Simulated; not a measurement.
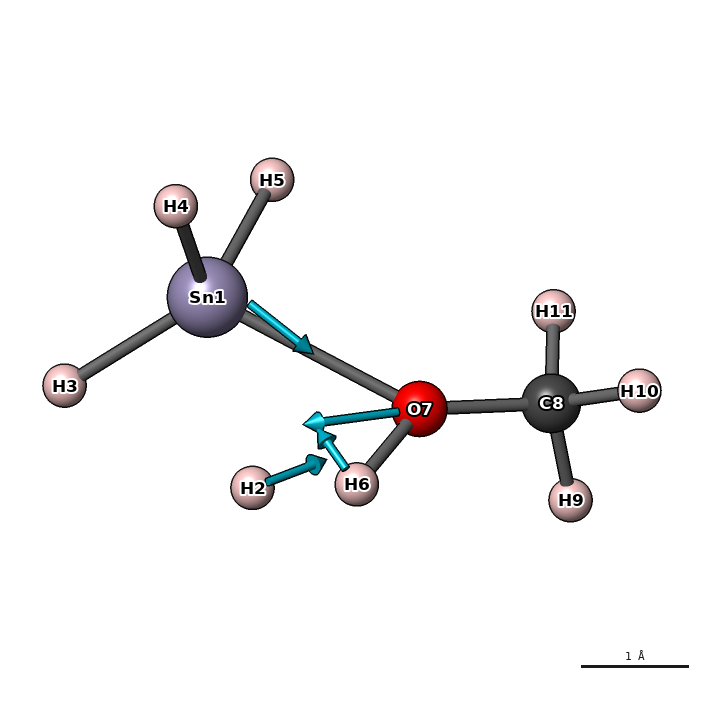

Arrows show the forces on the atoms, 0.8 Å of arrow for 1 eV/Å; forces under a tenth of the largest aren't drawn. Level of theory: PBE0-D4/def2-SVP.

> On which atom is the force largest, and how large is it?

On O7: 1.32 eV/Å.

> Which bond do the forces act along most?

Sn1–O7, now 2.257 Å: the forces pull its atoms together, so a first step downhill shortens it.

List the force components in the frame of the picture (x right, y up, z towards the viewer), in eV/Å.

```csv
atom,Fx,Fy,Fz
Sn1,0.77,−0.61,0.11
H2,0.70,0.27,−0.56
H3,0.00,0.00,0.00
H4,0.00,0.00,0.00
H5,0.00,0.00,0.01
H6,−0.34,0.49,−0.22
O7,−1.12,−0.15,0.67
C8,−0.01,0.01,0.00
H9,0.00,−0.01,0.00
H10,0.01,0.00,0.00
H11,0.01,0.00,−0.01
```

Run time: the PBE0-D4/def2-SVP run behind this (11 atoms in its input) took 4.8 min (wall time) on 4 threads of Intel Xeon at 2.5 GHz. The host was shared, so the time is rough. The program was a development build.
